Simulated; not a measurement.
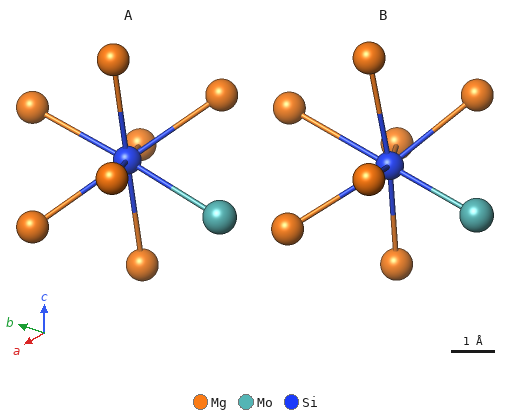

Two geometries of a defect cell of composition Mg63MoSi32, drawn at one scale. One is the start of a relaxation, the other its converged end. Style: ball-and-stick. Shown: the atoms within 4.2 Å of the atom that moves most (axes of the cell of the calculation (origin shifted)), from a free direction.

Method: DFT, PBEsol, PAW, plane waves. Settings: plane-wave cutoff 420 eV; k-point mesh 1 × 1 × 1; mesh shifted by (0.25, 0.25, 0.25); no spin polarisation; atoms relaxed in a fixed cell; force threshold 0.03 eV/Å; at most 80 steps.

Question: Which geometry has the lower energy?

Answer: Structure B is the relaxed one. The atoms of the start lie slightly off their symmetric places, so part of the fall in energy undoes that. The energy falls by 0.875 eV per cell of the calculation in 5 geometry steps. The largest force component goes from 1.1 to 0.014 eV/Å. The largest move is that of a Si atom, 0.24 Å roughly along [−1 −1 −1]. Largest moves by element: Si 0.24 Å, Mg 0.10 Å, Mo 0.07 Å. The lattice vectors keep their values. Among the contacts that change: Mo–Si 2.747 → 2.519 Å, Mg–Si 2.719 → 2.912 Å, Mg–Si 2.700 → 2.838 Å, Mg–Si 2.780 → 2.678 Å.

Run time: the PBEsol relaxation behind this (96 atoms in its input) needed 6.3 s of wall time on one NVIDIA GB200 GPU, with 8 threads of Arm Neoverse V2. The command was `dft run in.yaml --threads 8 --pin off --max-ram 118750MiB --runs-dir r --events-out ev --progress --plain --backend cuda --devices 0, --max-vram 170GiB`. The host was shared, so the time is rough. The program was a development build.
